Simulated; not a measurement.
# Pd: candidate structures, part 3 of 4

Aim: relax 2 candidate structures of Pd by the same steps and rank them by energy.

DFT PBE, scalar-relativistic, plane waves, PAW. The steps go on from the part before.

## (4) The relaxation (candidate A)

The input, input.yaml:

```yaml
crystal:
  lattice:
    - [5.0188845325, 0.0, 0.0]
    - [0.0, 5.0188845325, 0.0]
    - [0.0, 0.0, 5.0188845325]
  atoms:
    - { symbol: Pd, position: [0.5, 0.5, 0.5] }
    - { symbol: Pd, position: [0.0, 0.0, 0.0] }
    - { symbol: Pd, position: [0.25, 0.0, 0.5] }
    - { symbol: Pd, position: [0.5, 0.25, 0.0] }
    - { symbol: Pd, position: [0.5, 0.75, 0.0] }
    - { symbol: Pd, position: [0.75, 0.0, 0.5] }
    - { symbol: Pd, position: [0.0, 0.5, 0.75] }
    - { symbol: Pd, position: [0.0, 0.5, 0.25] }
basis:
  ecutwfc: 420
kpoints:
  mp_grid: { grid: [8, 8, 8] }
hamiltonian:
  xc: pbe
scf:
  occupations: { method: gaussian, width: 0.1 }
output:
  forces: true
  stress: true
  eigenvalues: true
relax:
  adjacent_minimum: "off"
  f_tol: 0.01
  max_steps: 80
  cell: { stress_tol: 0.05 }
```

Log:

```text
Warning: RAYON_NUM_THREADS=1 ignored (pool sized by the plan → 1); use --threads N
Engine: dft, x86_64-unknown-linux-gnu
Pseudopotentials: kind: paw
Pseudopotential: Pd, paw, valence charge 18, recommended cutoff 420 eV (normal), Pd.paw
Functional definition: PBE
  parameter kappa = 0.804
  parameter beta = 0.06672455060314922
  exchange = pbe_x(kappa = kappa, mu = beta*pi^2/3)
  correlation = pbe_c(beta = beta)
Crystal: 8 atoms, lattice volume = 126.422 Å³
Basis set: ecut = 420 eV, 2517 PW (Γ), exchange–correlation on 72×72×72 points (8 copies of the dense FFT grid, shifted against one another)
Bands: 87, of which v1, the nominal top of the filled ones, is band 72 counted from 1 (71 counted from 0)
Symmetry: 48 space group operations
Space group: Pm-3n (ITA 223), of the structure as read, at distance tolerance 5.0e-5 Å
k-points: 35 of 512
Non-local potential: Pd, projectors of the file, l = 0: 2, l = 1: 2, l = 2: 2, l = 3: 1
PAW form: soft (Blöchl's): semilocal exchange-correlation on the pseudo side does not see the compensation charge
PAW one-centre angular grid: Pd, 590 points (default); XC on 64 Gauss nodes
Initial density: superposition of atomic densities (neutral atoms: chi_scale 0, normalization atom), corrected by the library's trained network
Initial wavefunctions: pseudopotential atomic-orbital guess
Functional: x = pbe(κ = 0.804, μ = 0.2195149727645171), c = pbe(β = 0.06672455060314922)
SCF iter   1: F=—  HF=-55781.856709 eV  |F-HF|=—  |Δ(HF+E_count)|=         —  Δρ=1.08e-2  dr2=4.01e-2  ethr=1.77e-3  ⟨swp⟩=5.2  Hψ=10947  notcnv=0  defer=118
preconditioner: auto → Kerker (q_TF=auto, 2.788 Å⁻¹)  [metal: Δε(μ)=0.017 eV  Ē_g=8.348 eV  σ=0.100 eV  W_gap=0.10  n_scr=32 (ndim 8)  ℏωp=29.5 eV  f_vac=0.000  D(μ)=14.43/eV (n_scr^D=202)]
SCF iter   2: F=—  HF=-55781.850603 eV  |F-HF|=—  |Δ(HF+E_count)|=   6.11e-3  Δρ=5.12e-3  dr2=7.86e-3  ethr=2.78e-5  ⟨swp⟩=1.1  Hψ=3541  notcnv=0  defer=126
SCF iter   3: F=—  HF=-55781.849545 eV  |F-HF|=—  |Δ(HF+E_count)|=   1.06e-3  Δρ=6.44e-4  dr2=2.42e-4  ethr=5.46e-6  ⟨swp⟩=2.1  Hψ=4989  notcnv=0  defer=126
SCF iter   4: F=—  HF=-55781.849548 eV  |F-HF|=—  |Δ(HF+E_count)|=   2.82e-6  Δρ=1.38e-4  dr2=1.65e-5  ethr=1.68e-7  ⟨swp⟩=2.3  Hψ=3977  notcnv=0  defer=126
SCF iter   5: F=—  HF=-55781.849733 eV  |F-HF|=—  |Δ(HF+E_count)|=   1.85e-4  Δρ=3.44e-5  dr2=1.49e-6  ethr=1.15e-8  ⟨swp⟩=1.1  Hψ=2942  notcnv=0  defer=126
SCF iter   6: F=-55781.849733 eV  HF=-55781.849733 eV  |F-HF|=6.08e-9  |Δ(HF+E_count)|=   4.55e-8  Δρ=6.54e-6  dr2=4.13e-8  ethr=6.94e-11  ⟨swp⟩=7.5  Hψ=13343  notcnv=0
SCF 1 converged in 6 iterations: F = -55781.849733 eV  dr2 = 4.13e-8
relax step   1: F+E_penalty+E_count = -55781.84973281 eV  Δ(F+E_penalty+E_count) = +0.000e0 eV  max|allowed force component| = 1.417e-17 eV/Å  Δτ_max = 0.0000 Å  P = -0.499 GPa  Ω = 126.422 Å³  (6 SCF iters, dr2 threshold 1.00e-7 eV, accepted)
Crystal: 8 atoms, lattice volume = 125.644 Å³
Initial density: handed on by an earlier stage of this run
Initial wavefunctions: those handed on with the density
iter 1 solved again at ethr=1.83e-7 eV; its pass at ethr=3.10e-3 eV (dr2=2.64e-4 eV) is discarded
SCF iter   1: F=—  HF=-55781.850049 eV  |F-HF|=—  |Δ(HF+E_count)|=         —  Δρ=5.80e-4  dr2=4.12e-4  ethr=1.83e-7  ⟨swp⟩=2.0  Hψ=11971  notcnv=0
preconditioner: auto → Kerker (q_TF=auto, 2.791 Å⁻¹)  [metal: Δε(μ)=0.019 eV  Ē_g=8.383 eV  σ=0.100 eV  W_gap=0.11  n_scr=32 (ndim 8)  ℏωp=29.6 eV  f_vac=0.000  D(μ)=14.68/eV (n_scr^D=202)]
SCF iter   2: F=—  HF=-55781.850160 eV  |F-HF|=—  |Δ(HF+E_count)|=   1.11e-4  Δρ=3.44e-4  dr2=1.31e-4  ethr=1.83e-7  ⟨swp⟩=2.0  Hψ=4233  notcnv=0
SCF iter   3: F=—  HF=-55781.850140 eV  |F-HF|=—  |Δ(HF+E_count)|=   1.99e-5  Δρ=6.03e-5  dr2=4.15e-6  ethr=9.07e-8  ⟨swp⟩=2.6  Hψ=4253  notcnv=0
iter 4 did not close the SCF: its close was put off for the readings that it lacked (scf_convergence_deferred on its scf_iter line)
SCF iter   4: F=-55781.850140 eV  HF=-55781.850140 eV  |F-HF|=5.51e-8  |Δ(HF+E_count)|=   3.01e-7  Δρ=1.33e-5  dr2=1.13e-7  ethr=2.88e-9  ⟨swp⟩=2.0  Hψ=4036  notcnv=0
iter 5 did not close the SCF: its close was put off for the readings that it lacked (scf_convergence_deferred on its scf_iter line)
SCF iter   5: F=-55781.850140 eV  HF=-55781.850140 eV  |F-HF|=2.91e-10  |Δ(HF+E_count)|=   6.93e-8  Δρ=2.33e-6  dr2=5.14e-9  ethr=7.86e-11  ⟨swp⟩=2.0  Hψ=4169  notcnv=0
SCF iter   6: F=-55781.850140 eV  HF=-55781.850140 eV  |F-HF|=7.28e-11  |Δ(HF+E_count)|=  4.51e-10  Δρ=6.34e-7  dr2=3.66e-10  ethr=3.57e-12  ⟨swp⟩=1.1  Hψ=6978  notcnv=0
SCF 2 converged in 6 iterations: F = -55781.850140 eV  dr2 = 3.66e-10
relax step   2: F+E_penalty+E_count = -55781.85014003 eV  Δ(F+E_penalty+E_count) = -4.072e-4 eV  max|allowed force component| = 3.477e-17 eV/Å  Δτ_max = 0.0000 Å  P = +0.472 GPa  Ω = 125.644 Å³  energy of the carried Pulay correction = +3.250e-4 eV  (6 SCF iters, dr2 threshold 6.23e-7 eV, accepted)
Crystal: 8 atoms, lattice volume = 126.021 Å³
iter 1 solved again at ethr=4.03e-8 eV; its pass at ethr=3.10e-3 eV (dr2=5.81e-5 eV) is discarded
SCF iter   1: F=—  HF=-55781.850375 eV  |F-HF|=—  |Δ(HF+E_count)|=         —  Δρ=2.80e-4  dr2=9.69e-5  ethr=4.03e-8  ⟨swp⟩=2.0  Hψ=11213  notcnv=0
preconditioner: auto → Kerker (q_TF=auto, 2.790 Å⁻¹)  [metal: Δε(μ)=0.019 eV  Ē_g=8.362 eV  σ=0.100 eV  W_gap=0.10  n_scr=32 (ndim 8)  ℏωp=29.6 eV  f_vac=0.000  D(μ)=14.72/eV (n_scr^D=202)]
SCF iter   2: F=—  HF=-55781.850536 eV  |F-HF|=—  |Δ(HF+E_count)|=   1.61e-4  Δρ=1.67e-4  dr2=3.09e-5  ethr=4.03e-8  ⟨swp⟩=2.1  Hψ=4316  notcnv=0
SCF iter   3: F=—  HF=-55781.850531 eV  |F-HF|=—  |Δ(HF+E_count)|=   4.72e-6  Δρ=2.91e-5  dr2=9.71e-7  ethr=2.15e-8  ⟨swp⟩=2.6  Hψ=4230  notcnv=0
iter 4 did not close the SCF: its close was put off for the readings that it lacked (scf_convergence_deferred on its scf_iter line)
SCF iter   4: F=-55781.850532 eV  HF=-55781.850531 eV  |F-HF|=1.29e-8  |Δ(HF+E_count)|=   7.54e-8  Δρ=6.52e-6  dr2=2.78e-8  ethr=6.74e-10  ⟨swp⟩=2.0  Hψ=4054  notcnv=0
iter 5 did not close the SCF: its close was put off for the readings that it lacked (scf_convergence_deferred on its scf_iter line)
SCF iter   5: F=-55781.850532 eV  HF=-55781.850532 eV  |F-HF|=4.37e-11  |Δ(HF+E_count)|=   1.62e-8  Δρ=1.16e-6  dr2=1.25e-9  ethr=1.93e-11  ⟨swp⟩=2.0  Hψ=4157  notcnv=0
SCF iter   6: F=-55781.850532 eV  HF=-55781.850532 eV  |F-HF|=1.46e-11  |Δ(HF+E_count)|=  1.16e-10  Δρ=3.14e-7  dr2=8.99e-11  ethr=1.00e-12  ⟨swp⟩=1.1  Hψ=6470  notcnv=0
SCF 3 converged in 6 iterations: F = -55781.850532 eV  dr2 = 8.99e-11
relax step   3: F+E_penalty+E_count = -55781.85053151 eV  Δ(F+E_penalty+E_count) = -3.915e-4 eV  max|allowed force component| = 7.806e-17 eV/Å  Δτ_max = 0.0000 Å  P = -0.003 GPa  Ω = 126.021 Å³  energy of the carried Pulay correction = +1.673e-4 eV  (6 SCF iters, dr2 threshold 5.57e-7 eV, accepted)
Initial wavefunctions: pseudopotential atomic-orbital guess (no wavefunctions were taken with the density)
iter 1 solved again at ethr=8.38e-9 eV; its pass at ethr=3.10e-3 eV (dr2=1.21e-5 eV) is discarded
SCF iter   1: F=—  HF=-55781.850175 eV  |F-HF|=—  |Δ(HF+E_count)|=         —  Δρ=8.93e-6  dr2=1.80e-8  ethr=8.38e-9  ⟨swp⟩=3.2  Hψ=18724  notcnv=0
preconditioner: auto → Kerker (q_TF=auto, 2.790 Å⁻¹)  [metal: Δε(μ)=0.019 eV  Ē_g=8.361 eV  σ=0.100 eV  W_gap=0.10  n_scr=32 (ndim 8)  ℏωp=29.6 eV  f_vac=0.000  D(μ)=14.72/eV (n_scr^D=202)]
SCF iter   2: F=—  HF=-55781.850350 eV  |F-HF|=—  |Δ(HF+E_count)|=   1.75e-4  Δρ=4.28e-6  dr2=4.05e-9  ethr=1.25e-11  ⟨swp⟩=2.0  Hψ=5592  notcnv=0
SCF iter   3: F=—  HF=-55781.850350 eV  |F-HF|=—  |Δ(HF+E_count)|=   1.62e-9  Δρ=9.14e-7  dr2=2.41e-10  ethr=2.81e-12  ⟨swp⟩=2.3  Hψ=5635  notcnv=0
iter 4 did not close the SCF: its close was put off for the readings that it lacked (scf_convergence_deferred on its scf_iter line)
SCF iter   4: F=-55781.850350 eV  HF=-55781.850350 eV  |F-HF|=1.46e-11  |Δ(HF+E_count)|=  1.31e-10  Δρ=3.94e-8  dr2=1.61e-12  ethr=1.00e-12  ⟨swp⟩=1.0  Hψ=3045  notcnv=0
iter 5 did not close the SCF: its close was put off for the readings that it lacked (scf_convergence_deferred on its scf_iter line)
SCF iter   5: F=-55781.850350 eV  HF=-55781.850350 eV  |F-HF|=0.00e0  |Δ(HF+E_count)|=  1.46e-11  Δρ=1.69e-8  dr2=2.15e-13  ethr=1.00e-12  ⟨swp⟩=1.0  Hψ=3045  notcnv=0
iter 6 did not close the SCF: its close was put off for the readings that it lacked (scf_convergence_deferred on its scf_iter line)
SCF iter   6: F=-55781.850350 eV  HF=-55781.850350 eV  |F-HF|=1.46e-11  |Δ(HF+E_count)|=  1.46e-11  Δρ=4.56e-9  dr2=3.13e-14  ethr=1.00e-12  ⟨swp⟩=1.0  Hψ=3045  notcnv=0
iter 7 did not close the SCF: its close was put off for the readings that it lacked (scf_convergence_deferred on its scf_iter line)
SCF iter   7: F=-55781.850350 eV  HF=-55781.850350 eV  |F-HF|=0.00e0  |Δ(HF+E_count)|=  7.28e-12  Δρ=1.32e-9  dr2=1.69e-15  ethr=1.00e-12  ⟨swp⟩=1.0  Hψ=3045  notcnv=0
SCF iter   8: F=-55781.850350 eV  HF=-55781.850350 eV  |F-HF|=0.00e0  |Δ(HF+E_count)|=  7.28e-12  Δρ=2.28e-10  dr2=3.94e-17  ethr=1.00e-12  ⟨swp⟩=1.3  Hψ=6356  notcnv=0
SCF 4 converged in 8 iterations: F = -55781.850350 eV  dr2 = 3.94e-17
relax step   4: F+E_penalty+E_count = -55781.85035037 eV  Δ(F+E_penalty+E_count) = +1.811e-4 eV  max|allowed force component| = 6.252e-17 eV/Å  Δτ_max = 0.0000 Å  P = -0.001 GPa  Ω = 126.021 Å³  stress off target by 8.35e-4 GPa  SCF on the basis re-selected at this cell (its energy is not comparable with the rows above)  (8 SCF iters)
basis re-selected at this cell: Δ(F+E_penalty+E_count) = +1.811e-4 eV, ΔP = +0.003 GPa vs the last step (what re-selecting the basis moved, of the pressure what is left beyond the Pulay correction that the steps carried, after the strain that the cell walked since its last selection, with what the two solves' SCF thresholds leave and, on support functions, any second-order correction that the steps lacked; it is no measure of the basis error at this ecutwfc). This SCF's stress stands 8.35e-4 GPa from its target on what of the cell is left free (relax.cell.stress_tol is 5.00e-2 GPa) and its largest allowed force component is 6.25e-17 eV/Å (relax.f_tol is 1.00e-2 eV/Å): within both
SCF converged after 8 iterations
Free energy (F): -55781.850350 eV
Harris-Foulkes:  -55781.850350 eV  (|F-HF|=0.00e0)
Internal energy: -55781.776728 eV  (E = F + TS)
E sigma→0 (E₀):  -55781.813539 eV
Entropy (-TS):   -0.073623 eV (-9.203 meV/atom)
Fermi energy:    18.107426 eV
--- Per-component energies (eV) ---
  E_band       = -1299.233652
  E_kinetic    = 4105.955741
  E_local      = -14830.991905  (includes V_loc(G=0)·N_el)
  E_nonlocal   = 1740.411344
  E_hartree    = 6005.829022
  E_xc         = -1346.275545
  E_vxc        = -1688.673826  (∫ρ·V_xc dr)
  E_paw        = -30003.495409  (= ΣΔE_a)
  E_vpaw       = -2637.594653  (= ΣTr[D̂ρ^β])
  E_aug_tail   = 0.001603  (compensation charges beyond the density's cutoff)
  E_ewald      = -21453.211579
  E_smearing   = -0.073623  (= −TS)
  E_closure    = -0.000000  (closes the sum)
  Σ components = -55781.850350   (vs F -55781.850350, Δ=0.00e0)
--- Forces (eV/Å), atoms counted from 1 ---
  atom   1  Pd     0.00000000     0.00000000    -0.00000000
  atom   2  Pd    -0.00000000     0.00000000     0.00000000
  atom   3  Pd    -0.00000000    -0.00000000    -0.00000000
  atom   4  Pd     0.00000000     0.00000000    -0.00000000
  atom   5  Pd    -0.00000000    -0.00000000     0.00000000
  atom   6  Pd     0.00000000     0.00000000     0.00000000
  atom   7  Pd     0.00000000     0.00000000     0.00000000
  atom   8  Pd    -0.00000000    -0.00000000     0.00000000
  max |Σ_I F_I| component: 4.16e-17 eV/Å
--- Stress (GPa, compression-positive) ---
       -0.000835      -0.000000      -0.000000
       -0.000000      -0.000835       0.000000
       -0.000000       0.000000      -0.000835
  P = ⅓ Tr σ = -0.0008 GPa (-0.008 kbar)
--- Band table (eV; the first three rows and the last of 35) ---
  k-point 0: bands = ["-65.7729", "-65.7469", "-65.7469", "-65.7320", "-65.7174", "-65.6888", "-65.6888", "-65.6888", "-31.9429", "-31.9429", "-31.9094", "-31.5529", "-31.5529", "-31.5529", "-31.5073", "-31.5073", "-31.5073", "-31.3736", "-31.3736", "-31.3736", "-31.3380", "-31.3380", "-31.3380", "-31.3317", "-31.3317", "-31.3317", "-31.3152", "-31.3152", "-31.3152", "-31.2940", "-31.2940", "-31.2940", "11.4623", "13.1032", "13.1032", "13.8398", "13.9605", "13.9605", "13.9605", "14.2302", "14.6413", "14.6413", "14.6413", "14.7876", "14.7876", "14.7876", "15.1162", "15.1774", "15.1774", "15.3191", "15.3191", "15.9430", "15.9430", "15.9430", "16.4905", "16.4905", "16.4905", "16.8103", "16.8103", "16.8103", "16.9324", "16.9324", "16.9324", "17.2324", "17.2324", "17.4804", "17.4804", "17.9121", "17.9121", "17.9121", "18.1708", "18.1708", "18.1708", "20.5627", "20.5627", "20.5627", "22.0673", "22.0673", "22.3515", "27.0802", "27.0802", "27.2097", "27.2097", "27.2097", "27.7743", "28.2538", "28.2538"]
  k-point 1: bands = ["-65.7714", "-65.7473", "-65.7453", "-65.7321", "-65.7178", "-65.6910", "-65.6888", "-65.6888", "-31.9432", "-31.9330", "-31.9003", "-31.5520", "-31.5520", "-31.5441", "-31.5095", "-31.5095", "-31.5012", "-31.3941", "-31.3735", "-31.3735", "-31.3426", "-31.3426", "-31.3371", "-31.3365", "-31.3310", "-31.3310", "-31.3161", "-31.3100", "-31.3100", "-31.3035", "-31.2940", "-31.2940", "11.5750", "13.0862", "13.1980", "13.7833", "13.8748", "13.9808", "13.9808", "14.4373", "14.5667", "14.5785", "14.5785", "14.6502", "14.8613", "14.8613", "15.0672", "15.1841", "15.2357", "15.3643", "15.4665", "15.7931", "15.7931", "16.0277", "16.3563", "16.5578", "16.5578", "16.6788", "16.7900", "16.7900", "16.8059", "17.0252", "17.0252", "17.2180", "17.4270", "17.4463", "17.5100", "17.9522", "17.9559", "17.9559", "18.1055", "18.1055", "18.1736", "19.6370", "20.6526", "20.6526", "22.0134", "22.1888", "23.2641", "25.9210", "26.2192", "26.3685", "26.3685", "27.5944", "28.1157", "28.1157", "28.3704"]
  k-point 2: bands = ["-65.7675", "-65.7487", "-65.7409", "-65.7322", "-65.7186", "-65.6970", "-65.6888", "-65.6888", "-31.9433", "-31.9296", "-31.8491", "-31.5500", "-31.5500", "-31.5193", "-31.5142", "-31.5142", "-31.4891", "-31.4491", "-31.3732", "-31.3732", "-31.3530", "-31.3530", "-31.3502", "-31.3347", "-31.3289", "-31.3257", "-31.3257", "-31.3186", "-31.3024", "-31.3024", "-31.2940", "-31.2940", "11.8973", "13.0474", "13.3958", "13.6301", "13.9850", "14.0290", "14.0290", "14.2838", "14.4744", "14.4905", "14.4905", "14.6767", "14.9478", "14.9478", "14.9654", "15.2554", "15.3670", "15.5305", "15.6604", "15.6745", "15.6745", "16.0547", "16.2279", "16.3939", "16.4795", "16.4795", "16.7168", "16.7168", "16.7939", "17.2021", "17.2350", "17.2350", "17.3162", "17.3528", "17.8180", "17.9167", "17.9167", "18.0295", "18.1771", "18.1855", "18.1855", "18.3891", "20.8760", "20.8760", "21.8662", "22.0819", "24.5456", "24.9557", "25.2279", "25.2279", "25.7501", "27.8821", "28.3449", "28.3449", "28.6529"]
  k-point 34: bands = ["-65.7320", "-65.7320", "-65.7198", "-65.7198", "-65.7198", "-65.7198", "-65.7198", "-65.7198", "-31.6733", "-31.6733", "-31.6733", "-31.6733", "-31.6733", "-31.6733", "-31.4643", "-31.4643", "-31.4643", "-31.4643", "-31.4643", "-31.4643", "-31.4020", "-31.4020", "-31.3333", "-31.3333", "-31.3333", "-31.3333", "-31.3323", "-31.3323", "-31.3323", "-31.3323", "-31.3323", "-31.3323", "13.9771", "13.9771", "13.9771", "13.9771", "13.9771", "13.9771", "14.4672", "14.4672", "14.4672", "14.4672", "14.4892", "14.4892", "15.1966", "15.1966", "15.1966", "15.1966", "15.1966", "15.1966", "15.6645", "15.6645", "15.6645", "15.6645", "15.6645", "15.6645", "16.6800", "16.6800", "16.6800", "16.6800", "16.6800", "16.6800", "17.6788", "17.6788", "17.6788", "17.6788", "17.6788", "17.6788", "17.7884", "17.7884", "17.7884", "17.7884", "19.3054", "19.3054", "19.3054", "19.3054", "19.3054", "19.3054", "19.5573", "19.5573", "31.3034", "31.3034", "31.4361", "31.4361", "31.4361", "31.4361", "31.4361"]
--- Relaxed structure (3 steps of the walk, 3 accepted, 1 SCFs on fresh bases) ---
  F+E_penalty+E_count = -55781.85035037 eV   max|allowed force component| = 6.252e-17 eV/Å   (the final SCF, on the basis selected at the relaxed cell)
  cell:  # Å, volume = 126.0206 Å³
    - [5.01357112749794, 9.62964972193618e-35, -1.6049416203226964e-34]
    - [-9.62964972193618e-35, 5.01357112749794, 8.024708101613482e-36]
    - [-1.6049416203226964e-34, 8.024708101613482e-36, 5.01357112749794]
  atoms:
    - { symbol: Pd, position: [0.49999999999999994, 0.49999999999999994, 0.49999999999999994] }
    - { symbol: Pd, position: [1.0380376215288785e-35, -2.9479768794321927e-36, 7.61977074768491e-37] }
    - { symbol: Pd, position: [0.24999999999999997, -8.144410700804197e-36, 0.49999999999999994] }
    - { symbol: Pd, position: [0.49999999999999994, 0.24999999999999997, -3.934799648394667e-36] }
    - { symbol: Pd, position: [0.49999999999999994, 0.75, 1.961154110469723e-36] }
    - { symbol: Pd, position: [0.75, -1.2541393165042045e-35, 0.49999999999999994] }
    - { symbol: Pd, position: [2.585725483230779e-36, 0.49999999999999994, 0.75] }
    - { symbol: Pd, position: [-4.009748213125993e-36, 0.49999999999999994, 0.24999999999999997] }
```

It took 77 s on 1 thread of an x86-64 CPU, shared host; peak memory 0.61 GiB.

The steps of the relaxation:

| step | energy from step 1 (eV/cell) | largest force component (eV/Å) | pressure (GPa) | volume (Å³) |
| --- | --- | --- | --- | --- |
| 1 | 0.0000 | 0.0000 | -0.50 | 126.42 |
| 2 | -0.0004 | 0.0000 | 0.47 | 125.64 |
| 3 | -0.0008 | 0.0000 | 0.00 | 126.02 |
| 4 | -0.0006 | 0.0000 | 0.00 | 126.02 |

Step 1 is the start. Step 4 repeats the geometry before it on a plane-wave basis chosen anew for that cell, so its energy need not be comparable with the rows above.

|  | before | after | change |
| --- | --- | --- | --- |
| a (Å) | 5.019 | 5.014 | -0.1 % |
| b (Å) | 5.019 | 5.014 | -0.1 % |
| c (Å) | 5.019 | 5.014 | -0.1 % |
| volume (Å³/atom) | 15.80 | 15.75 | -0.3 % |
| shortest distance (Å) | 2.509 | 2.507 | -0.1 % |
| space group (0.01 Å) | Pm-3n | Pm-3n | same |

The run keeps the 48 symmetry operations of the start, so it could not have lowered the symmetry.

## (5) Candidate B: simple hexagonal type (P6/mmm, No. 191)

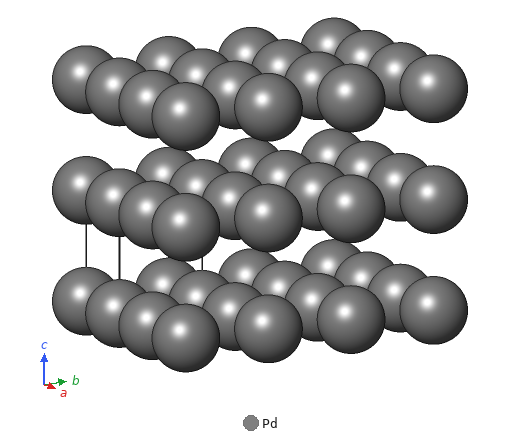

The start of candidate B, seen slightly off an axis (palladium grey); 3×3×2 cells, with atoms on the faces drawn twice.

```cif
data_structure
_symmetry_space_group_name_H-M 'P6/mmm'
_symmetry_Int_Tables_number 191
_cell_length_a 2.6626
_cell_length_b 2.6626
_cell_length_c 2.4878
_cell_angle_alpha 90.000
_cell_angle_beta 90.000
_cell_angle_gamma 120.000
_cell_volume 15.27
loop_
_atom_site_label
_atom_site_type_symbol
_atom_site_symmetry_multiplicity
_atom_site_Wyckoff_symbol
_atom_site_fract_x
_atom_site_fract_y
_atom_site_fract_z
_atom_site_occupancy
Pd1 Pd 1 a 0.00000 0.00000 0.00000 1
```

## (6) Quick check of gap, pressure and forces (candidate B)

The input, input.yaml:

```yaml
crystal:
  lattice:
    - [2.6625735786, 0.0, 0.0]
    - [-1.3312867893, 2.3058563585, 0.0]
    - [0.0, 0.0, 2.4878421875]
  atoms:
    - { symbol: Pd, position: [0.0, 0.0, 0.0] }
basis:
  ecutwfc: 420
kpoints:
  mp_grid: { grid: [9, 9, 8] }
hamiltonian:
  xc: pbe
scf:
  occupations: { method: gaussian, width: 0.1 }
  lower_state_search: "off"
output:
  forces: true
  stress: true
  eigenvalues: true
```

Log, shortened:

```text
[...]
SCF converged after 6 iterations
Free energy (F): -6972.504685 eV
[...]
E sigma→0 (E₀):  -6972.501724 eV
Entropy (-TS):   -0.005920 eV (-5.920 meV/atom)
Fermi energy:    19.111600 eV
[...]
--- Forces (eV/Å), atoms counted from 1 ---
  atom   1  Pd     0.00000000    -0.00000000     0.00000000
[...]
--- Stress (GPa, compression-positive) ---
        7.655499      -0.000000       0.000000
       -0.000000       7.655499       0.000000
        0.000000       0.000000      30.409034
  P = ⅓ Tr σ = 15.2400 GPa (152.400 kbar)
--- Band table (eV; the first three rows and the last of 60) ---
  k-point 0: bands = ["-65.1611", "-30.6540", "-30.6540", "-30.5575", "12.1043", "13.7376", "16.1668", "16.1668", "19.1814", "19.1814", "36.1078", "36.4844", "41.4207"]
[...]
```

Wall time 0.72 s (1 thread of an x86-64 CPU, shared host); peak memory 0.32 GiB.

From the probe: pressure 15.2 GPa, largest force 0.00 eV/Å, gap on this mesh none (metal). With stress or forces this large, a rough relaxation on a coarse mesh goes ahead of the careful one.

(Continued in part 4 of 4.)
